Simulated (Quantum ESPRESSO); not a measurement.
# Complex bands of CdF2 (fluorite type) under compression and tension, part 2 of 4

Wanted: energy, gap and decay constants of CdF2 (fluorite type) over a range of lattice constants.

Quantum ESPRESSO 7.5; plane-wave DFT, PBE, GBRV ultrasoft pseudopotentials.

So far: Set-up; Self-consistent run, a = 5.152 Å.

**3. Complex band structure, a = 5.152 Å**

Level of this step: complex band structure by pwcond; plane-wave DFT, PBE, GBRV ultrasoft pseudopotentials (Quantum ESPRESSO).

ikind = 0 solves one period of the crystal for all kz, real and complex, at each energy and k across. ewind and epsproj trim the two-dimensional plane-wave basis; nz1 sets the subslabs.

a0.cbs.in

```
&inputcond
  outdir = './out'
  prefixl = 'a0.scf'
  band_file = 'a0.cbs'
  ikind = 0
  ewind = 4.0
  epsproj = 1e-05
  nz1 = 7
  energy0 = 9.99
  denergy = -0.37
/
3
  0.00000000 0.00000000 1.00000000
  0.50000000 0.00000000 1.00000000
  0.50000000 0.50000000 1.00000000
31
```

Run with:

```console
$ OMP_NUM_THREADS=1 mpirun -n 4 pwcond.x -in a0.cbs.in > a0.cbs.out
```

The program printed:

```text
[banner, memory and clock lines left out]
Program PWCOND v.7.5 starts

          URL

     ./out/a0.scf.save/

     IMPORTANT: XC functional enforced from input :
     Exchange-correlation= PBE
                           (   1   4   3   4   0   0   0)
     Any further DFT definition will be discarded
     Please, verify this is what you really want

     Check: negative core charge=   -0.000002

     negative rho (up, down):  4.397E-02 0.000E+00
     Reading collected, re-writing distributed wavefunctions

===== INPUT FILE containing the left lead =====

     GEOMETRY:

     lattice parameter (alat)  =       6.8843  a.u.
     the volume                =     461.4176 (a.u.)^3
     the cross section         =      47.3936 (a.u.)^2
     l of the unit cell        =       1.4142 (alat)
     number of atoms/cell      =            6
     number of atomic types    =            2

     crystal axes: (cart. coord. in units of alat)
               a(1) = (  1.0000  0.0000  0.0000 )
               a(2) = (  0.0000  1.0000  0.0000 )
               a(3) = (  0.0000  0.0000  1.4142 )

   Cartesian axes

     site n.     atom                  positions (alat units)
          1        Cd     tau(  1)=(  0.0000  0.0000  1.4142  )
          2        F      tau(  2)=(  0.5000  0.0000  0.3536  )
          3        F      tau(  3)=(  0.0000  0.5000  0.3536  )
          4        Cd     tau(  4)=(  0.5000  0.5000  0.7071  )
          5        F      tau(  5)=(  0.5000  0.0000  1.0607  )
          6        F      tau(  6)=(  0.0000  0.5000  1.0607  )

     nr1s                      =           27
     nr2s                      =           27
     nr3s                      =           40
     nr1sx                     =           27
     nr2sx                     =           27
     nr3sx                     =           40
     nr1                       =           32
     nr2                       =           32
     nr3                       =           45
     nr1x                      =           32
     nr2x                      =           32
     nr3x                      =           45

 _______________________________
  Radii of nonlocal spheres:

     type       ibeta     ang. mom.          radius (alat units)
       Cd         1         0                    0.3411
       Cd         2         0                    0.3411
       Cd         3         1                    0.3411
       Cd         4         1                    0.3411
       Cd         5         2                    0.3411
       Cd         6         2                    0.3411
       F          1         0                    0.2051
       F          2         0                    0.2051
       F          3         1                    0.2051
       F          4         1                    0.2051
----- General information -----

----- Complex band structure calculation -----

     nrx                       =           27
     nry                       =           27
     nz1                       =            7

     energy0               =         1.0E+01
     denergy               =        -3.7E-01
     nenergy               =         31
     ecut2d                =         4.0E+01
     ewind                 =         4.0E+00
     epsproj               =         1.0E-05

     number of k_|| points=    3
                       cryst. coord.
        k(    1) = (   0.0000000   0.0000000), wk =   0.3333333
        k(    2) = (   0.5000000   0.0000000), wk =   0.3333333
        k(    3) = (   0.5000000   0.5000000), wk =   0.3333333
----- Information about left lead -----

     nocros                   =           18
     noins                    =           50
     norb                     =           86
     norbf                    =           86
     nrz                      =           40

      iorb      type   ibeta   ang. mom.   m       position (alat)
        1        1       1        0        1   taunew(   1)=(  0.0000  0.0000  0.0000)
        2        1       2        0        1   taunew(   2)=(  0.0000  0.0000  0.0000)
        3        1       3        1        1   taunew(   3)=(  0.0000  0.0000  0.0000)
        4        1       3        1        2   taunew(   4)=(  0.0000  0.0000  0.0000)
        5        1       3        1        3   taunew(   5)=(  0.0000  0.0000  0.0000)
        6        1       4        1        1   taunew(   6)=(  0.0000  0.0000  0.0000)
        7        1       4        1        2   taunew(   7)=(  0.0000  0.0000  0.0000)
        8        1       4        1        3   taunew(   8)=(  0.0000  0.0000  0.0000)
        9        1       5        2        1   taunew(   9)=(  0.0000  0.0000  0.0000)
       10        1       5        2        2   taunew(  10)=(  0.0000  0.0000  0.0000)
       11        1       5        2        3   taunew(  11)=(  0.0000  0.0000  0.0000)
       12        1       5        2        4   taunew(  12)=(  0.0000  0.0000  0.0000)
       13        1       5        2        5   taunew(  13)=(  0.0000  0.0000  0.0000)
       14        1       6        2        1   taunew(  14)=(  0.0000  0.0000  0.0000)
       15        1       6        2        2   taunew(  15)=(  0.0000  0.0000  0.0000)
       16        1       6        2        3   taunew(  16)=(  0.0000  0.0000  0.0000)
       17        1       6        2        4   taunew(  17)=(  0.0000  0.0000  0.0000)
       18        1       6        2        5   taunew(  18)=(  0.0000  0.0000  0.0000)
       19        2       1        0        1   taunew(  19)=(  0.5000  0.0000  0.3536)
       20        2       2        0        1   taunew(  20)=(  0.5000  0.0000  0.3536)
       21        2       3        1        1   taunew(  21)=(  0.5000  0.0000  0.3536)
       22        2       3        1        2   taunew(  22)=(  0.5000  0.0000  0.3536)
       23        2       3        1        3   taunew(  23)=(  0.5000  0.0000  0.3536)
       24        2       4        1        1   taunew(  24)=(  0.5000  0.0000  0.3536)
       25        2       4        1        2   taunew(  25)=(  0.5000  0.0000  0.3536)
       26        2       4        1        3   taunew(  26)=(  0.5000  0.0000  0.3536)
       27        2       1        0        1   taunew(  27)=(  0.0000  0.5000  0.3536)
       28        2       2        0        1   taunew(  28)=(  0.0000  0.5000  0.3536)
       29        2       3        1        1   taunew(  29)=(  0.0000  0.5000  0.3536)
       30        2       3        1        2   taunew(  30)=(  0.0000  0.5000  0.3536)
       31        2       3        1        3   taunew(  31)=(  0.0000  0.5000  0.3536)
       32        2       4        1        1   taunew(  32)=(  0.0000  0.5000  0.3536)
       33        2       4        1        2   taunew(  33)=(  0.0000  0.5000  0.3536)
       34        2       4        1        3   taunew(  34)=(  0.0000  0.5000  0.3536)
       35        1       1        0        1   taunew(  35)=(  0.5000  0.5000  0.7071)
       36        1       2        0        1   taunew(  36)=(  0.5000  0.5000  0.7071)
       37        1       3        1        1   taunew(  37)=(  0.5000  0.5000  0.7071)
       38        1       3        1        2   taunew(  38)=(  0.5000  0.5000  0.7071)
       39        1       3        1        3   taunew(  39)=(  0.5000  0.5000  0.7071)
       40        1       4        1        1   taunew(  40)=(  0.5000  0.5000  0.7071)
       41        1       4        1        2   taunew(  41)=(  0.5000  0.5000  0.7071)
       42        1       4        1        3   taunew(  42)=(  0.5000  0.5000  0.7071)
       43        1       5        2        1   taunew(  43)=(  0.5000  0.5000  0.7071)
       44        1       5        2        2   taunew(  44)=(  0.5000  0.5000  0.7071)
       45        1       5        2        3   taunew(  45)=(  0.5000  0.5000  0.7071)
       46        1       5        2        4   taunew(  46)=(  0.5000  0.5000  0.7071)
       47        1       5        2        5   taunew(  47)=(  0.5000  0.5000  0.7071)
       48        1       6        2        1   taunew(  48)=(  0.5000  0.5000  0.7071)
       49        1       6        2        2   taunew(  49)=(  0.5000  0.5000  0.7071)
       50        1       6        2        3   taunew(  50)=(  0.5000  0.5000  0.7071)
       51        1       6        2        4   taunew(  51)=(  0.5000  0.5000  0.7071)
       52        1       6        2        5   taunew(  52)=(  0.5000  0.5000  0.7071)
       53        2       1        0        1   taunew(  53)=(  0.5000  0.0000  1.0607)
       54        2       2        0        1   taunew(  54)=(  0.5000  0.0000  1.0607)
       55        2       3        1        1   taunew(  55)=(  0.5000  0.0000  1.0607)
       56        2       3        1        2   taunew(  56)=(  0.5000  0.0000  1.0607)
       57        2       3        1        3   taunew(  57)=(  0.5000  0.0000  1.0607)
       58        2       4        1        1   taunew(  58)=(  0.5000  0.0000  1.0607)
       59        2       4        1        2   taunew(  59)=(  0.5000  0.0000  1.0607)
       60        2       4        1        3   taunew(  60)=(  0.5000  0.0000  1.0607)
       61        2       1        0        1   taunew(  61)=(  0.0000  0.5000  1.0607)
       62        2       2        0        1   taunew(  62)=(  0.0000  0.5000  1.0607)
       63        2       3        1        1   taunew(  63)=(  0.0000  0.5000  1.0607)
       64        2       3        1        2   taunew(  64)=(  0.0000  0.5000  1.0607)
       65        2       3        1        3   taunew(  65)=(  0.0000  0.5000  1.0607)
       66        2       4        1        1   taunew(  66)=(  0.0000  0.5000  1.0607)
       67        2       4        1        2   taunew(  67)=(  0.0000  0.5000  1.0607)
       68        2       4        1        3   taunew(  68)=(  0.0000  0.5000  1.0607)
       69        1       1        0        1   taunew(  69)=(  0.0000  0.0000  1.4142)
       70        1       2        0        1   taunew(  70)=(  0.0000  0.0000  1.4142)
       71        1       3        1        1   taunew(  71)=(  0.0000  0.0000  1.4142)
       72        1       3        1        2   taunew(  72)=(  0.0000  0.0000  1.4142)
       73        1       3        1        3   taunew(  73)=(  0.0000  0.0000  1.4142)
       74        1       4        1        1   taunew(  74)=(  0.0000  0.0000  1.4142)
       75        1       4        1        2   taunew(  75)=(  0.0000  0.0000  1.4142)
       76        1       4        1        3   taunew(  76)=(  0.0000  0.0000  1.4142)
       77        1       5        2        1   taunew(  77)=(  0.0000  0.0000  1.4142)
       78        1       5        2        2   taunew(  78)=(  0.0000  0.0000  1.4142)
       79        1       5        2        3   taunew(  79)=(  0.0000  0.0000  1.4142)
       80        1       5        2        4   taunew(  80)=(  0.0000  0.0000  1.4142)
       81        1       5        2        5   taunew(  81)=(  0.0000  0.0000  1.4142)
       82        1       6        2        1   taunew(  82)=(  0.0000  0.0000  1.4142)
       83        1       6        2        2   taunew(  83)=(  0.0000  0.0000  1.4142)
       84        1       6        2        3   taunew(  84)=(  0.0000  0.0000  1.4142)
       85        1       6        2        4   taunew(  85)=(  0.0000  0.0000  1.4142)
       86        1       6        2        5   taunew(  86)=(  0.0000  0.0000  1.4142)
 ngper, shell number =          145          23
 ngper, n2d =          145         120
---  E-Ef =    9.9900000  k =    0.0000000   0.0000000
---  ie =          1  ik =          1
 Nchannels of the left tip =            0
 Right moving states:
   k1(2pi/a)   k2(2pi/a)   E-Ef (eV)
 Left moving states:
   k1(2pi/a)   k2(2pi/a)   E-Ef (eV)

---  E-Ef =    9.6200000  k =    0.0000000   0.0000000
---  ie =          2  ik =          1
 Nchannels of the left tip =            0
 Right moving states:
   k1(2pi/a)   k2(2pi/a)   E-Ef (eV)
 Left moving states:
   k1(2pi/a)   k2(2pi/a)   E-Ef (eV)
[... further energies and points left out ...]
---  E-Ef =   -0.7400000  k =    0.5000000   0.5000000
---  ie =         30  ik =          3
 Nchannels of the left tip =            2
 Right moving states:
   k1(2pi/a)   k2(2pi/a)   E-Ef (eV)
  -0.2759766   0.0000000  -0.7400000
  -0.2759766   0.0000000  -0.7400000
 Left moving states:
   k1(2pi/a)   k2(2pi/a)   E-Ef (eV)
   0.2759765   0.0000000  -0.7400000
   0.2759765   0.0000000  -0.7400000

---  E-Ef =   -1.1100000  k =    0.5000000   0.5000000
---  ie =         31  ik =          3
 Nchannels of the left tip =            2
 Right moving states:
   k1(2pi/a)   k2(2pi/a)   E-Ef (eV)
  -0.3594725   0.0000000  -1.1100000
  -0.3594725   0.0000000  -1.1100000
 Left moving states:
   k1(2pi/a)   k2(2pi/a)   E-Ef (eV)
   0.3594724   0.0000000  -1.1100000
   0.3594724   0.0000000  -1.1100000

Note: The following floating-point exceptions are signalling: IEEE_UNDERFLOW_FLAG IEEE_DENORMAL
Note: The following floating-point exceptions are signalling: IEEE_UNDERFLOW_FLAG IEEE_DENORMAL
Note: The following floating-point exceptions are signalling: IEEE_UNDERFLOW_FLAG IEEE_DENORMAL
Note: The following floating-point exceptions are signalling: IEEE_UNDERFLOW_FLAG IEEE_DENORMAL
```

Wall time 42 s (4 MPI ranks of Intel Xeon 6975P-C (Granite Rapids), shared host); peak memory 0.3 GiB; 2.8 min of CPU time.

Numbers from this step:

| Quantity | Value |
| --- | --- |
| peak of the smallest κ at the zone centre | 0.359 Å⁻¹ |
| energy of the peak at the zone centre | 1.11 eV |
| peak of the smallest κ at (1/2, 0) | 0.675 Å⁻¹ |

K across = (0, 0) in the cell's reciprocal vectors; values within 0.0025 1/Å of each other count once, columns are sorted by size at each energy, a dash where no further value was kept. The Im kz of the slowest decaying states by energy, zero at the highest filled level of the SCF mesh:

| energy (eV) | decay 1 (Å⁻¹) | decay 2 (Å⁻¹) | decay 3 (Å⁻¹) |
| --- | --- | --- | --- |
| -1.11 | 0.184 | 0.32 | 0.425 |
| -0.37 | 0.079 | 0.084 | 0.304 |
| 0.00 | 0.31 | 0.333 | 0.351 |
| 0.37 | 0.35 | 0.474 | 0.621 |
| 0.74 | 0.358 | 0.551 | 0.773 |
| 1.48 | 0.352 | 0.653 | 0.952 |
| 2.22 | 0.314 | 0.72 | 1.06 |
| 2.96 | 0.228 | 0.767 | 1.12 |
| 3.33 | 0.142 | 0.785 | 1.11 |
| 4.07 | 0.812 | 1.09 | 1.10 |
| 4.81 | 0.828 | 1.07 | 1.09 |
| 5.55 | 0.836 | 1.06 | 1.08 |
| 5.92 | 0.836 | 1.06 | 1.07 |
| 6.66 | 0.831 | 1.05 | 1.06 |
| 7.40 | 0.819 | 1.04 | 1.32 |
| 8.14 | 0.798 | 1.02 | 1.03 |
| 8.51 | 0.785 | 1.00 | 1.02 |
| 9.25 | 0.085 | 0.684 | 0.751 |
| 9.99 | 0.243 | 0.707 | 0.992 |

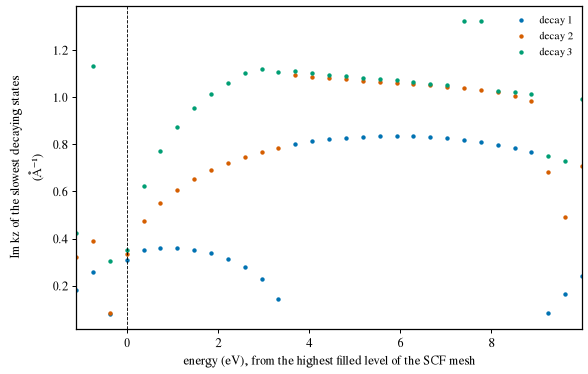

Im kz of the slowest decaying states, plotted against energy.

K across = (1/2, 0) in the cell's reciprocal vectors; values within 0.0025 1/Å of each other count once, columns are sorted by size at each energy, a dash where no further value was kept. Im kz of the slowest decaying states against energy, zero at the highest filled level of the SCF mesh:

| energy (eV) | decay 1 (Å⁻¹) | decay 2 (Å⁻¹) | decay 3 (Å⁻¹) |
| --- | --- | --- | --- |
| -1.11 | 0.249 | 0.252 | 0.465 |
| 0.00 | 0.41 | 0.547 | - |
| 1.11 | 0.62 | 0.831 | - |
| 1.85 | 0.651 | 0.985 | 1.08 |
| 2.96 | 0.673 | 1.11 | - |
| 4.07 | 0.669 | 1.11 | 1.13 |
| 5.18 | 0.632 | 1.06 | 1.14 |
| 5.92 | 0.578 | 1.02 | 1.14 |
| 7.03 | 0.398 | 0.96 | 1.14 |
| 8.14 | 0.937 | 1.12 | 1.29 |
| 8.88 | 0.207 | 0.956 | 1.11 |

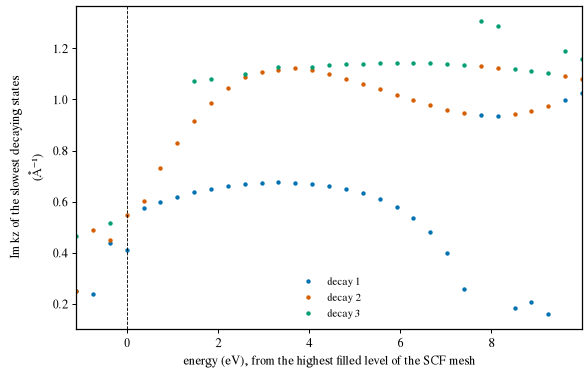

Im kz of the slowest decaying states against energy.

K across = (1/2, 1/2) in the cell's reciprocal vectors; values within 0.0025 1/Å of each other count once, columns are sorted by size at each energy, a dash where no further value was kept. The Im kz of the slowest decaying states by energy, zero at the highest filled level of the SCF mesh:

| energy (eV) | decay 1 (Å⁻¹) | decay 2 (Å⁻¹) | decay 3 (Å⁻¹) |
| --- | --- | --- | --- |
| -1.11 | 0.416 | 0.93 | - |
| -0.37 | 0.383 | 1.14 | 1.64 |
| 0.00 | 0.129 | 1.16 | 1.63 |
| 0.74 | 0.343 | 0.785 | 1.21 |
| 1.48 | 0.442 | 0.988 | 1.24 |
| 2.22 | 0.504 | 1.12 | 1.27 |
| 3.33 | 0.559 | 1.11 | 1.25 |
| 4.07 | 0.578 | 1.06 | 1.31 |
| 4.81 | 0.585 | 1.02 | 1.36 |
| 5.55 | 0.581 | 0.978 | 1.40 |
| 6.66 | 0.556 | 0.902 | 1.35 |
| 7.40 | 0.524 | 0.832 | 1.25 |
| 8.14 | 0.477 | 0.725 | 1.16 |
| 9.25 | 0.205 | 0.218 | 0.363 |
| 9.99 | 0.225 | 0.631 | 0.928 |

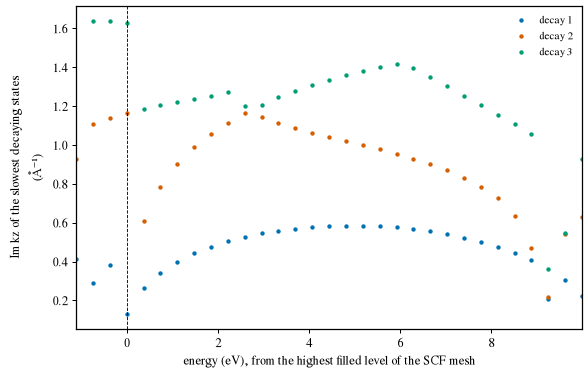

Im kz of the slowest decaying states, plotted against energy.

**4. Ground state, a = 5.317 Å**

a1.scf.in

```
&control
  prefix = 'a1.scf'
  outdir = './out'
  pseudo_dir = './pseudo'
  calculation = 'scf'
  tprnfor = .true.
/
&system
  ibrav = 0
  nat = 6
  ntyp = 2
  ecutwfc = 40
  ecutrho = 200
  occupations = 'fixed'
  nbnd = 30
/
&electrons
  conv_thr = 1e-09
  mixing_beta = 0.6
  electron_maxstep = 120
/
ATOMIC_SPECIES
  Cd  112.4140  cd_pbe_v1.uspp.F.UPF
  F   18.9984  f_pbe_v1.4.uspp.F.UPF
CELL_PARAMETERS angstrom
  3.75968675556887 0.00000000000000 0.00000000000000
  0.00000000000000 3.75968675556887 0.00000000000000
  0.00000000000000 0.00000000000000 5.31700000000000
ATOMIC_POSITIONS crystal
  Cd  0.000000000000 0.000000000000 0.000000000000
  F   0.500000000000 0.000000000000 0.250000000000
  F   0.000000000000 0.500000000000 0.250000000000
  Cd  0.500000000000 0.500000000000 0.500000000000
  F   0.500000000000 0.000000000000 0.750000000000
  F   0.000000000000 0.500000000000 0.750000000000
K_POINTS automatic
  6 6 6 0 0 0
```

Run with:

```console
$ OMP_NUM_THREADS=1 mpirun -n 4 pw.x -nk 4 -in a1.scf.in > a1.scf.out
```

The program printed:

```text
[banner, memory and clock lines left out]
Program PWSCF v.7.5 starts
[...]
Message from routine setup:
[...]
number of electrons       =        52.00
     number of Kohn-Sham states=           30
     kinetic-energy cutoff     =      40.0000  Ry
     charge density cutoff     =     200.0000  Ry
[...]
number of k points=    40
[...]
Dense  grid:    24189 G-vectors     FFT dimensions: (  32,  32,  45)
[...]
negative rho (up, down):  4.341E-02 0.000E+00
     Starting wfcs are   34 randomized atomic wfcs
[...]
negative rho (up, down):  4.333E-02 0.000E+00
[...]
estimated scf accuracy    <       0.22132181 Ry
[...]
negative rho (up, down):  4.370E-02 0.000E+00
[...]
estimated scf accuracy    <       0.11495770 Ry
[...]
negative rho (up, down):  4.380E-02 0.000E+00
[...]
estimated scf accuracy    <       0.00314726 Ry
[...]
negative rho (up, down):  4.382E-02 0.000E+00
[...]
estimated scf accuracy    <       0.00015835 Ry
[...]
negative rho (up, down):  4.388E-02 0.000E+00
[...]
estimated scf accuracy    <       0.00001279 Ry
[...]
negative rho (up, down):  4.388E-02 0.000E+00
[...]
estimated scf accuracy    <       0.00000459 Ry
[...]
negative rho (up, down):  4.388E-02 0.000E+00
[...]
estimated scf accuracy    <          5.4E-09 Ry
[...]
negative rho (up, down):  4.388E-02 0.000E+00
[...]
estimated scf accuracy    <          1.2E-09 Ry
[...]
negative rho (up, down):  4.388E-02 0.000E+00
[...]
highest occupied, lowest unoccupied level (ev):     5.3461    8.5456
!    total energy              =    -424.22442298 Ry
     estimated scf accuracy    <          7.6E-11 Ry
[...]
one-electron contribution =    -114.26646068 Ry
     hartree contribution      =     102.44088460 Ry
     xc contribution           =    -116.65259567 Ry
     ewald contribution        =    -295.74625123 Ry
     convergence has been achieved in   9 iterations
     negative rho (up, down):  4.388E-02 0.000E+00
[...]
Total force =     0.000002     Total SCF correction =     0.000004
[...]
```

It took 8.1 s on 4 MPI ranks; peak memory 0.38 GiB; 32 s of CPU time.

This step gave:

* free energy: -5771.8673 eV
* valence top, on the run's zero: 5.346 eV
* conduction bottom, on the run's zero: 8.546 eV
* gap by band count: 3.199 eV

(Part 2 of 4 ends here.)

[Logs are printed without paths, hosts, clocks, repeated set-up lines and the standing remarks that a program may print on its own settings, such as how far it seeks lower states.]

[Hosts, paths, dates, database ids (printed as entryN), source tags and the programs' standing remarks are cut or masked in the printed files.]

[Maps of the electrostatic potential energy from the unnamed code leave out the sawtooth potential of an applied field or a dipole correction, so their vacuum need not be flat; planar profiles and work functions include it.]
